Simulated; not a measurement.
# How long are the bonds of Si₀.₉₆₉C₀.₀₃₁?

A diamond-type alloy, Si₀.₉₆₉C₀.₀₃₁, in a cell of 64 atoms, relaxed to a mean lattice constant of 5.400 Å. Calculated with the PBE functional (a plane-wave cutoff of 420 eV and 2 × 2 × 2 k-points). The mixed sites were filled at random, and cell and atoms were relaxed.

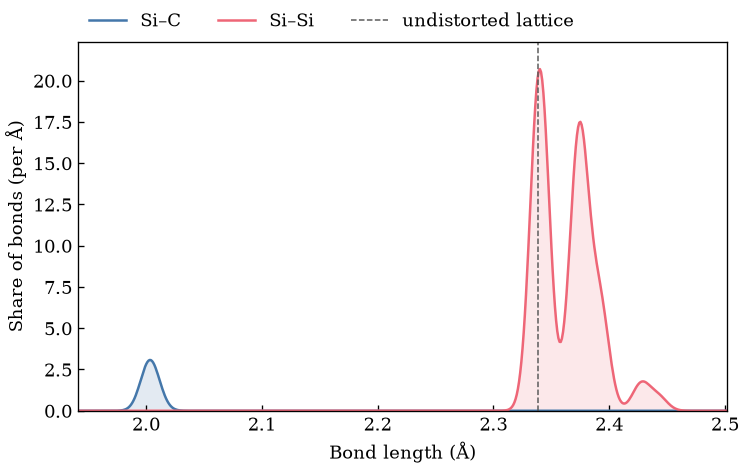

Si–C bonds average 2.004 Å and Si–Si bonds 2.364 Å. On the undistorted lattice of this size all of them would measure 2.338 Å (dashed). Diffraction measures that mean lattice, while each kind of bond stays nearer to its own length. The curves are smoothed by 0.008 Å.

The run (cell relaxation, PBE, Si31C, 64 atoms, k-mesh 2×2×2, cutoff 420 eV) took 4.1 min on 4 threads of Arm Neoverse V1, shared host.
